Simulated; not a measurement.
# The stack of 2H-NbSeTe under 1T-ZrS2, shifted by a third of the diagonal under a gate, part 3 of 3

How does the stack of 2H-NbSeTe under 1T-ZrS2, shifted by a third of the diagonal take up charge from its gate?

Plane-wave DFT, LDA, built-in PAW.

So far. Step 8 (Gated layer, added electrons 6×10¹³ per cm²): Against the uncharged case this takes +4.09 V.

## Step 9: Gated layer, added electrons -6×10¹³ per cm²

Input file input.yaml:

```yaml
crystal:
  lattice:
    - [3.5510965581, 0.0, 0.0]
    - [-1.775548279, 3.0753398306, 0.0]
    - [0.0, 0.0, 49.0438495449]
  atoms:
    - { symbol: Te, position: [0.3333333333, 0.6666666667, 0.4057593395] }
    - { symbol: Nb, position: [0.0, 0.0, 0.4443520167] }
    - { symbol: Se, position: [0.3333333333, 0.6666666667, 0.4758152743] }
    - { symbol: S, position: [0.0, 0.0, 0.5342810616] }
    - { symbol: Zr, position: [0.3333333333, 0.6666666667, 0.5643479155] }
    - { symbol: S, position: [0.6666666667, 0.3333333333, 0.5942406605] }
  periodic: [true, true, false]
  symmetry: { detect: true }
total_charge: 0.065525
kpoints:
  mp_grid: { grid: [36, 36, 1] }
  band_path:
    path: [[0, 0, 0], [0.5, 0, 0], [0.33333333, 0.33333333, 0], [0, 0, 0]]
    npoints: 16
hamiltonian:
  xc: lda
scf:
  occupations: { method: fermi_dirac, width: 0.05 }
  convergence: { dr2_threshold: 1.0e-10 }
output:
  forces: true
  eigenvalues: true
  dos: { projected: true, e_range: [-3, 3], de: 0.01 }
  write_potential: true
  write_density: true
  volumetric_format: npy
  elf: true
external_charges:
  - { charge: 0, barrier: 10, axis: 3, height: 32.144, sigma: 0.25 }
  - { charge: -0.065525, axis: 3, height: 33.644, sigma: 0.42 }
```

Run with:

```bash
> dft run input.yaml --threads 4 --pin off --max-ram 12288MiB --backend cpu --events-out ev --progress --plain --runs-dir out
```

Numbers of over 12 decimals in the logs are rounded to 6 here.

What it wrote:

```text
[...]
Crystal: 6 atoms, lattice volume = 535.599 Å³
Basis set: ecut = 420 eV, 10369 PW (Γ)
Bands: 42, of which v1, the nominal top of the filled ones, is band 34 counted from 1 (33 counted from 0)
Symmetry: 6 space group operations
[...]
k-points: 127 of 1296 (time reversal used)
[...]
--- Band table (eV; the first three rows and the last of 127) ---
  k-point 0: bands = [... 30 lower, -8.2893, -8.2893, -7.8476, -7.8476, -6.8543, -6.2826, -6.2826, -5.4051, ... 4 higher]
  k-point 1: bands = [... 30 lower, -8.3022, -8.3020, -7.9198, -7.8798, -6.8669, -6.2638, -6.2450, -5.3986, ... 4 higher]
  k-point 2: bands = [... 30 lower, -8.3404, -8.3380, -8.1123, -7.9665, -6.9064, -6.2274, -6.1420, -5.3787, ... 4 higher]
  k-point 126: bands = [... 30 lower, -9.7926, -9.7630, -9.7226, -9.0736, -7.4150, -6.1284, -5.3666, -5.0160, ... 4 higher]
[key lines of the parts left out:]
SCF converged after 16 iterations
Free energy (F): -22475.598703 eV
Fermi energy:    -7.786879 eV
```

Run time: 82 s. Hardware: 4 threads of Intel Xeon 6975P-C (Granite Rapids), shared host; peak memory 2.3 GiB; 5.4 min of CPU time.

Against the uncharged case this takes -4.38 V.

## Step 10: The series together

This step: plane-wave DFT, LDA, built-in PAW; charging by gates.

The potential behind each gate is read from every run and counted from the uncharged case.

Voltage on the gate against the layer's Fermi level, from the uncharged case. Table of gate voltage by added electrons:

| added electrons (10¹³ per cm²) | gate voltage (V) |
| --- | --- |
| -6.00 | -4.38 |
| -2.00 | -1.44 |
| -0.50 | -0.357 |
| 0.00 | 0 |
| 0.50 | 0.354 |
| 2.00 | 1.40 |
| 6.00 | 4.09 |

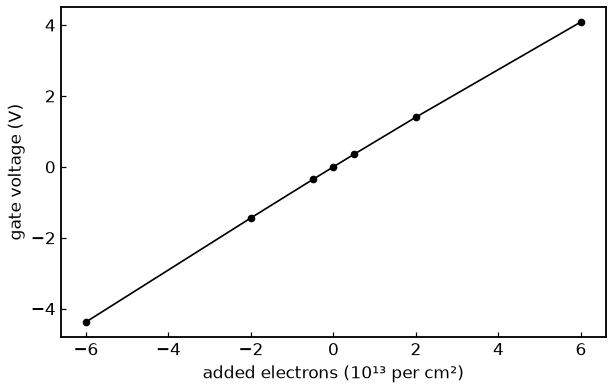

Gate voltage against added electrons.

Charge step over voltage step between neighbouring densities. Table of total capacitance by added electrons:

| added electrons (10¹³ per cm²) | total capacitance (µF/cm²) |
| --- | --- |
| -4.00 | 2.18 |
| -1.25 | 2.22 |
| -0.25 | 2.25 |
| 0.25 | 2.26 |
| 1.25 | 2.30 |
| 4.00 | 2.39 |

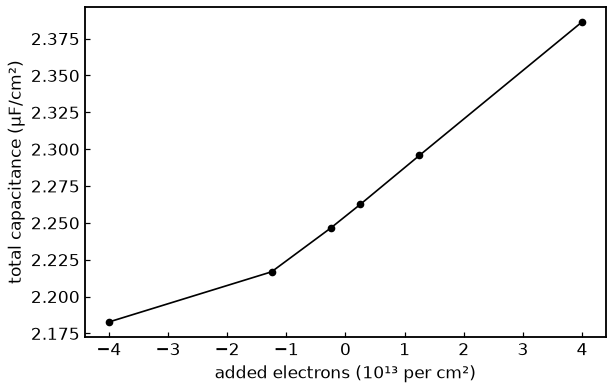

Total capacitance, plotted against added electrons.

Work function of the face away from the gate. The work function of the far face stays at 5.36 eV for added electrons from -6 to 6 × 1e13 /cm².

By hand: 10¹³ electrons per cm² are 0.001 e/Å², which by Gauss's law end a field of 0.181 V/Å. At 6×10¹³ holes per cm² the field towards a gate is 1.086 V/Å, which over the 4.5 Å from the outer atoms would drop 4.89 V; the run needs 4.38 V.

## Step 11: A changed input: basis.xc_grid = 2

This step: plane-wave DFT, LDA, built-in PAW.

A run with a changed input: it repeats the earlier run at 0.5 × 10¹³ added electrons per cm² with basis.xc_grid to 2.

input.yaml, the sections that differ from step 9:

```yaml
total_charge: -0.00546
kpoints:
  mp_grid: { grid: [36, 36, 1] }
output:
  forces: true
  eigenvalues: true
  write_potential: true
  write_density: true
  volumetric_format: npy
external_charges:
  - { charge: 0, barrier: 10, axis: 3, height: 32.144, sigma: 0.25 }
  - { charge: 0.00546, axis: 3, height: 33.644, sigma: 0.42 }
basis:
  xc_grid: 2
# crystal, hamiltonian, scf: as in step 9
```

What it wrote:

```text
[...]
Crystal: 6 atoms, lattice volume = 535.599 Å³
Basis set: ecut = 420 eV, 10369 PW (Γ), exchange–correlation on 48×48×720 points (8 copies of the dense FFT grid, shifted against one another)
Bands: 42, of which v1, the nominal top of the filled ones, is band 35 counted from 1 (34 counted from 0)
Symmetry: 6 space group operations
[...]
k-points: 127 of 1296 (time reversal used)
[...]
SCF iter   1: F=—  HF=-22478.323785 eV  |F-HF|=—  |Δ(HF+E_count)|=         —  Δρ=2.95e-2  dr2=2.57e1  ethr=3.10e-3  ⟨swp⟩=17.4  Hψ=38065  notcnv=0  defer=55
[...]
SCF iter  17: F=-22476.146525 eV  HF=-22476.146525 eV  |F-HF|=2.58e-9  |Δ(HF+E_count)|=   5.60e-9  Δρ=9.51e-8  dr2=4.94e-11  ethr=1.00e-12  ⟨swp⟩=26.3  Hψ=45054  notcnv=0
SCF 1 converged in 17 iterations: F = -22476.146525 eV  dr2 = 4.94e-11
[...]
SCF converged after 17 iterations
Free energy (F): -22476.146525 eV
[...]
Internal energy: -22476.118380 eV  (E = F + TS)
E sigma→0 (E₀):  -22476.132452 eV
Entropy (-TS):   -0.028145 eV (-4.691 meV/atom)
Fermi energy:    -5.420139 eV
[...]
--- Forces (eV/Å), atoms and charges each counted from 1 ---
  atom   1  Te    -0.00000000     0.00000000     0.00310266
  atom   2  Nb    -0.00000000    -0.00000000    -0.00196937
  atom   3  Se    -0.00000000     0.00000000    -0.00085317
  atom   4  S      0.00000000     0.00000000     0.00857787
  atom   5  Zr    -0.00000000    -0.00000000    -0.02847668
  atom   6  S     -0.00000000    -0.00000000     0.00144635
  external charge   1     0.00000000     0.00000000     0.01841715
  external charge   2     0.00000000     0.00000000    -0.00024681
  max |Σ_I F_I| component, the external charges' with the atoms': 2.00e-6 eV/Å
--- Band table (eV; the first three rows and the last of 127) ---
  k-point 0: bands = [... 31 lower, -5.9924, -5.9012, -5.9012, -4.5745, -4.3981, -4.3981, -3.5289, -2.4653, ... 3 higher]
  k-point 1: bands = [... 31 lower, -6.0214, -5.9195, -5.9167, -4.5872, -4.3780, -4.3607, -3.5208, -2.4811, ... 3 higher]
  k-point 2: bands = [... 31 lower, -6.1034, -5.9594, -5.9567, -4.6239, -4.3403, -4.2580, -3.4950, -2.5238, ... 3 higher]
  k-point 126: bands = [... 31 lower, -7.7434, -7.6445, -6.7926, -5.0429, -3.7614, -3.4804, -2.9567, -2.8782, ... 3 higher]
```

It took 75 s on 4 threads; peak memory 2.3 GiB; 4.9 min of CPU time.

Numbers from this step:

```
energy at zero smearing                                                             : -22476.1325 eV
potential beyond the upper barrier and gate, less the barrier, from the Fermi level : 5.483 eV
```

| quantity | this run | earlier run | difference |
| --- | --- | --- | --- |
| potential beyond the upper barrier and gate, less the barrier, from the Fermi level (eV) | 5.483 | 5.483 | 0 |

Nothing in the table moves by 0.01 in its unit.

## Step 12: Varying the input

An input spoilt on purpose, to show how the run answers: it repeats the earlier run at 0.5 × 10¹³ added electrons per cm² with crystal.lattice to [[6.71059985, 0.0, -0.0], [-3.35529992, 5.81154994, 0.0], [0.0, 0.0, 92.67944253]], and scf.max_iter set to 75.

The cell differs from the one that the last finished run ended in (a 3.551 → 6.711 Å, b 3.551 → 6.711 Å, c 49.044 → 92.679 Å).

input.yaml: that of step 11 with these lines changed.

```diff
@@ -2,5 +2,5 @@
   lattice:
-    - [3.5510965581, 0.0, 0.0]
-    - [-1.775548279, 3.0753398306, 0.0]
-    - [0.0, 0.0, 49.0438495449]
+    - [6.71059985, 0.0, 0.0]
+    - [-3.35529992, 5.81154994, 0.0]
+    - [0.0, 0.0, 92.67944253]
   atoms:
@@ -22,2 +22,3 @@
   convergence: { dr2_threshold: 1.0e-10 }
+  max_iter: 75
 output:
@@ -31,3 +32 @@
   - { charge: 0.00546, axis: 3, height: 33.644, sigma: 0.42 }
-basis:
-  xc_grid: 2
```

What it wrote:

```text
band count auto-derived: 43, from the close of a first SCF at 42 (N_el = 69.0; filled up to band 35; 42 by the electrons, moments and atoms)
Engine: dft, x86_64-unknown-linux-gnu
Pseudopotentials: kind: paw
Pseudopotential: Te, paw, valence charge 16, recommended cutoff 420 eV (normal), Te.paw
Pseudopotential: Nb, paw, valence charge 13, recommended cutoff 420 eV (normal), Nb.paw
Pseudopotential: Se, paw, valence charge 16, recommended cutoff 420 eV (normal), Se.paw
Pseudopotential: S, paw, valence charge 6, recommended cutoff 420 eV (normal), S.paw
Pseudopotential: Zr, paw, valence charge 12, recommended cutoff 420 eV (normal), Zr.paw
Functional definition: SPW92
  exchange = slater_x
  correlation = pw_c
Crystal: 6 atoms, lattice volume = 3614.404 Å³
Basis set: ecut = 420 eV, 70857 PW (Γ)
Bands: 42, of which v1, the nominal top of the filled ones, is band 35 counted from 1 (34 counted from 0)
Symmetry: 6 space group operations
Space group: P3m1 (ITA 156), of the structure as read, at distance tolerance 1.5e-4 Å
k-points: 127 of 1296 (time reversal used)
Non-local potential: Te, projectors of the file, l = 0: 2, l = 1: 2, l = 2: 2, l = 3: 2
Non-local potential: Nb, projectors of the file, l = 0: 3, l = 1: 2, l = 2: 2, l = 3: 1
Non-local potential: Se, projectors of the file, l = 0: 2, l = 1: 2, l = 2: 3, l = 3: 1
Non-local potential: S, projectors of the file, l = 0: 2, l = 1: 2, l = 2: 2
Non-local potential: Zr, projectors of the file, l = 0: 3, l = 1: 2, l = 2: 2, l = 3: 2
PAW form: soft (Blöchl's): semilocal exchange-correlation on the pseudo side does not see the compensation charge
PAW frozen core: Te, regenerated for the run's functional, and the local potential with it (the file was generated under x = pbe(κ = 0.804, μ = 0.219515), c = pbe(β = 0.066725))
PAW frozen core: Nb, regenerated for the run's functional, and the local potential with it (the file was generated under x = pbe(κ = 0.804, μ = 0.219515), c = pbe(β = 0.066725))
PAW frozen core: Se, regenerated for the run's functional, and the local potential with it (the file was generated under x = pbe(κ = 0.804, μ = 0.219515), c = pbe(β = 0.066725))
PAW frozen core: S, regenerated for the run's functional, and the local potential with it (the file was generated under x = pbe(κ = 0.804, μ = 0.219515), c = pbe(β = 0.066725))
PAW frozen core: Zr, regenerated for the run's functional, and the local potential with it (the file was generated under x = pbe(κ = 0.804, μ = 0.219515), c = pbe(β = 0.066725))
PAW one-centre angular grid: Te, 590 points (default); XC on 64 Gauss nodes
PAW one-centre angular grid: Nb, 590 points (default); XC on 64 Gauss nodes
PAW one-centre angular grid: Se, 590 points (default); XC on 64 Gauss nodes
PAW one-centre angular grid: S, 110 points (default); XC on 64 Gauss nodes
PAW one-centre angular grid: Zr, 590 points (default); XC on 64 Gauss nodes
Initial density: superposition of atomic densities (neutral atoms scaled as one to the charged cell's electrons: chi_scale 0, normalization atom), corrected by the library's trained network
Initial wavefunctions: pseudopotential atomic-orbital guess
Functional: x = slater, c = lda
SCF iter   1: F=—  HF=-22444.820178 eV  |F-HF|=—  |Δ(HF+E_count)|=         —  Δρ=3.65e-2  dr2=1.15e3  ethr=1.77e-3  ⟨swp⟩=8.3  Hψ=23902  notcnv=0
preconditioner: auto → LDOS  [metal: Δε(μ)=0.050 eV  Ē_g=0.781 eV  σ=0.050 eV  W_gap=0.24  n_scr=202 (ndim 8)  ℏωp=3.1 eV  f_vac=0.825  D(μ)=43.62/eV (n_scr^D=216)  β→1.0]
SCF iter   2: F=—  HF=-22564.195181 eV  |F-HF|=—  |Δ(HF+E_count)|=    1.19e2  Δρ=4.80e-2  dr2=2.86e3  ethr=1.77e-3  ⟨swp⟩=17.4  Hψ=28009  notcnv=0  recentre
SCF iter   3: F=—  HF=-22458.318533 eV  |F-HF|=—  |Δ(HF+E_count)|=    1.06e2  Δρ=2.25e-2  dr2=1.76e2  ethr=1.77e-3  ⟨swp⟩=4.7  Hψ=16827  notcnv=0  defer=240
SCF iter   4: F=—  HF=-22457.493502 eV  |F-HF|=—  |Δ(HF+E_count)|=   8.25e-1  Δρ=3.28e-2  dr2=1.58e3  ethr=1.77e-3  ⟨swp⟩=9.0  Hψ=12312  notcnv=0  defer=45  recentre
SCF iter   5: F=—  HF=-22459.355435 eV  |F-HF|=—  |Δ(HF+E_count)|=    1.86e0  Δρ=3.29e-2  dr2=1.59e3  ethr=1.77e-3  ⟨swp⟩=5.0  Hψ=10024  notcnv=0  defer=10
SCF iter   6: F=—  HF=-22466.101698 eV  |F-HF|=—  |Δ(HF+E_count)|=    6.75e0  Δρ=3.31e-2  dr2=1.59e3  ethr=1.77e-3  ⟨swp⟩=5.3  Hψ=10086  notcnv=0  defer=87
SCF iter   7: F=—  HF=-22467.401230 eV  |F-HF|=—  |Δ(HF+E_count)|=    1.30e0  Δρ=3.46e-2  dr2=1.61e3  ethr=1.77e-3  ⟨swp⟩=5.3  Hψ=10259  notcnv=0  defer=1
SCF iter   8: F=—  HF=-22472.220021 eV  |F-HF|=—  |Δ(HF+E_count)|=    4.82e0  Δρ=3.36e-2  dr2=1.61e3  ethr=1.77e-3  ⟨swp⟩=4.3  Hψ=10320  notcnv=0  defer=1
SCF iter   9: F=—  HF=-22474.321033 eV  |F-HF|=—  |Δ(HF+E_count)|=    2.10e0  Δρ=3.36e-2  dr2=1.62e3  ethr=1.77e-3  ⟨swp⟩=3.3  Hψ=8981  notcnv=0  defer=132
SCF iter  10: F=—  HF=-22468.972876 eV  |F-HF|=—  |Δ(HF+E_count)|=    5.35e0  Δρ=3.34e-2  dr2=1.60e3  ethr=1.77e-3  ⟨swp⟩=3.1  Hψ=7854  notcnv=0  defer=127
SCF iter  11: F=—  HF=-22468.276461 eV  |F-HF|=—  |Δ(HF+E_count)|=   6.96e-1  Δρ=3.54e-2  dr2=1.61e3  ethr=1.77e-3  ⟨swp⟩=2.8  Hψ=7312  notcnv=0  defer=124
SCF iter  12: F=—  HF=-22462.247234 eV  |F-HF|=—  |Δ(HF+E_count)|=    6.03e0  Δρ=3.87e-2  dr2=1.63e3  ethr=1.77e-3  ⟨swp⟩=4.6  Hψ=10392  notcnv=0  defer=122
SCF iter  13: F=—  HF=-22448.664155 eV  |F-HF|=—  |Δ(HF+E_count)|=    1.36e1  Δρ=4.31e-2  dr2=7.72e2  ethr=1.77e-3  ⟨swp⟩=9.2  Hψ=19693  notcnv=0  defer=1
SCF iter  14: F=—  HF=-22463.189648 eV  |F-HF|=—  |Δ(HF+E_count)|=    1.45e1  Δρ=2.97e-2  dr2=1.48e2  ethr=1.77e-3  ⟨swp⟩=10.7  Hψ=35284  notcnv=5  defer=25
SCF iter  15: F=—  HF=-22442.143639 eV  |F-HF|=—  |Δ(HF+E_count)|=    2.10e1  Δρ=1.60e-2  dr2=6.68e1  ethr=1.77e-3  ⟨swp⟩=11.5  Hψ=28908  notcnv=6  defer=51
SCF iter  16: F=—  HF=-22447.937507 eV  |F-HF|=—  |Δ(HF+E_count)|=    5.79e0  Δρ=2.27e-2  dr2=1.20e2  ethr=1.77e-3  ⟨swp⟩=6.3  Hψ=19894  notcnv=2  defer=2
SCF iter  17: F=—  HF=-22448.071053 eV  |F-HF|=—  |Δ(HF+E_count)|=   1.34e-1  Δρ=1.97e-2  dr2=2.25e2  ethr=1.77e-3  ⟨swp⟩=7.7  Hψ=18147  notcnv=18  defer=30
```

Elapsed: 10 min, on 4 threads; peak memory 11 GiB.

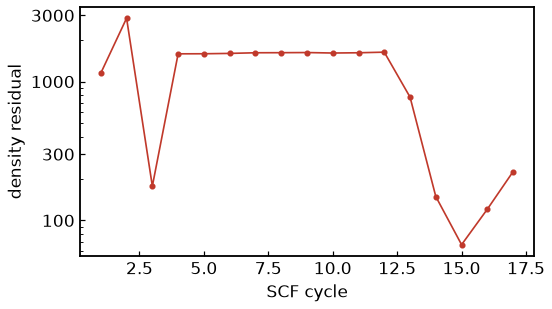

Residual by cycle in this run.

The run was cut off at its time limit.

After 17 cycles the residual stands at 225.

The fault put into the input: a lattice typed in bohr.

## Step 13: What came out

```json
{
 "gap with uncharged gates": "none",
 "gate voltage at 6×10¹³ holes per cm²": "-4.38 V",
 "gate voltage at 6×10¹³ electrons per cm²": "+4.09 V",
 "total capacitance near 4×10¹³ holes per cm²": "2.18 µF/cm²"
}
```

What this shows: Putting 6×10¹³ holes per cm² on the layer takes -4.38 V on the gate; how far the Fermi level moves against the bands is taken for single layers without spin and with an even electron count alone. Plates 4.5 Å apart would give 1.97 µF/cm² in vacuum; the computed total runs from 2.2 to 2.39 µF/cm². A value over that of the plates means that the screening charge has its centre outside the outer atoms; a low density of states works the other way. Few carriers sample few k-points, so the slopes at the lowest densities depend on the mesh and on the temperature. The gates are charged sheets behind model barriers, not atoms. The first relaxation ran with spin and lost its moment, and the later runs have none; other magnetic states were not tried. Spin-orbit coupling is left out, which matters for the bands of elements this heavy.

[Logs are printed without paths, hosts, clocks, repeated set-up lines and the standing remarks that a program may print on its own settings, such as how far it seeks lower states.]

[Hosts, paths, dates, database ids (printed as entryN), source tags and the programs' standing remarks are cut or masked in the printed files.]

[Maps of the electrostatic potential energy from the program leave out the sawtooth potential of an applied field or a dipole correction, so their vacuum need not be flat; planar profiles and work functions include it.]
